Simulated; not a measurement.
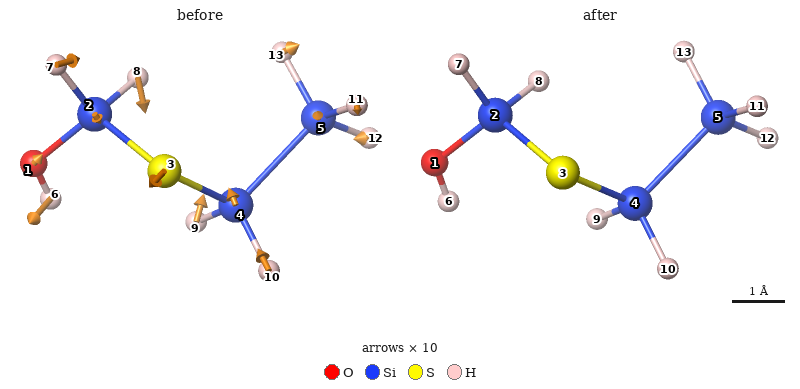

The structure of Si$_{3}$H$_{8}$SO before (left) and after (right) a relaxation, at one scale. The orange arrows give the displacements, magnified 10 times.

Style: ball-and-stick. Shown face on.

The start comes from PBE-D4/def2-SVP.

Level of theory: RKS PBE0-D4/def2-TZVP. Settings: force threshold 0.005 eV/Å; at most 150 steps.

**What changed between the two?**

After 13 geometry steps the energy has fallen by 1.49 kcal/mol. Largest force component: 0.96 eV/Å at the start, 0.0031 eV/Å at the end. The forces were under the threshold at step 6 (counted from 0), but the run went on from there. The largest move after the best rigid fit is that of H6, 0.11 Å. Largest moves by element: H 0.11 Å, S 0.06 Å, Si 0.04 Å, O 0.03 Å. Near-neighbour distances that change, for instance: O1–Si2 1.675 → 1.639 Å, Si2–S3 2.169 → 2.136 Å, S3–Si4 2.175 → 2.146 Å, Si2–H8 1.507 → 1.487 Å. Bond angles that change, for instance: Si2–O1–H6 115.5° → 118.0°.

The PBE0-D4/def2-TZVP relaxation behind this (13 atoms in its input) took 79 s of wall time on 4 threads of Arm Neoverse V1. The command was `dft run in.yaml --threads 4 --pin off --events-out ev --progress --plain --max-ram 10444MiB`. The host was shared with other jobs. The program was a development build.
